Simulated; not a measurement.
# A thicker film of SrZrO3 (001), SrO faces from two thinner ones

In a field along its normal an insulating film takes a dipole p. Written as a length, p/(ε₀AE), it should grow by 1 − 1/ε for each ångström added.

Set-up. Plane waves with PAW datasets (the program's set soft_2), PBE; perovskite films relaxed at a bulk in-plane lattice constant near the measured one, then held in weak fields of both signs with a dipole correction (A is the cell's area, E the outer field).

| run | distance between the outer atoms (Å) | p/(ε₀AE) (Å) |
| --- | --- | --- |
| 2 units | 8.433 | 8.804 |
| 3 units | 12.642 | 12.043 |
| 5 units | 21.058 | ? |

Q: Estimate the withheld value from the rows shown.

Two rows fix a line: slope = (12.043 − 8.804) / (12.642 − 8.433) = 0.7695, intercept 2.3149. That slope means ε = 1/(1 − 0.7695) = 4.34. At 21.058 it gives 0.7695 × 21.058 + 2.3149 = 18.519 Å, beyond the rows fitted. Rounding of the rows alone allows about ±0.004 Å there; two rows can't show whether the line holds.

The run itself gives 18.594 Å: a miss of +0.075 Å, or 0.4 % of the value. The length is met to within 1 %, though ε is more sensitive than the length: the two thickest films give ε = 4.51.

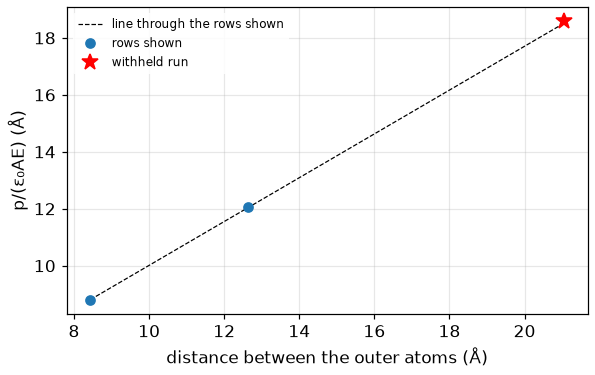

The fit and the withheld run.

**Limits.** This is the electronic response alone. A unit is one step of the cut along the normal (a plane, a pair of planes or a cell), and the layers relax along it, away from their bulk spacing where the functional's lattice constant differs from the one held.

Wall times in the study that this comes from, which may hold more runs than are used here, all on 4 threads of Intel Xeon Platinum 8259CL at 2.50GHz (Skylake/Cascade Lake), shared host:

| run | level | formula | atoms | k-mesh | cutoff | runs | wall time |
| --- | --- | --- | --- | --- | --- | --- | --- |
| relaxation of atoms | PBE | Sr3Zr2O7 | 12 | 6×6×1 | 420 eV | 3 | 49 to 74 s each |
| SCF | PBE | Sr3Zr2O7 | 12 | 6×6×1 | 420 eV | 2 | 14 to 15 s each |
| relaxation of atoms | PBE | Sr4Zr3O10 | 17 | 6×6×1 | 420 eV | 1 | 2.2 min |
| SCF | PBE | Sr4Zr3O10 | 17 | 6×6×1 | 420 eV | 2 | 24 to 25 s each |
| relaxation of atoms and DOS | PBE | Sr6Zr5O16 | 27 | 6×6×1 | 420 eV | 1 | 4.8 min |
| SCF | PBE | Sr6Zr5O16 | 27 | 6×6×1 | 420 eV | 2 | 56 s each |
| relaxation of atoms | PBE | Sr6Zr5O16 | 27 | 6×6×1 | 420 eV | 2 | 3.3 min each |
| SCF and bands | PBE | SrZrO3 | 5 | 8×8×8 | 420 eV | 1 | 3.4 s |
| align-bands (post-processing) | PBE | Sr6Zr5O16 | 27 | – | – | 2 | 0.12 to 0.16 s each |
| SCF | HSE06 | SrZrO3 | 5 | 6×6×6 | 420 eV | 1 | 26 s |
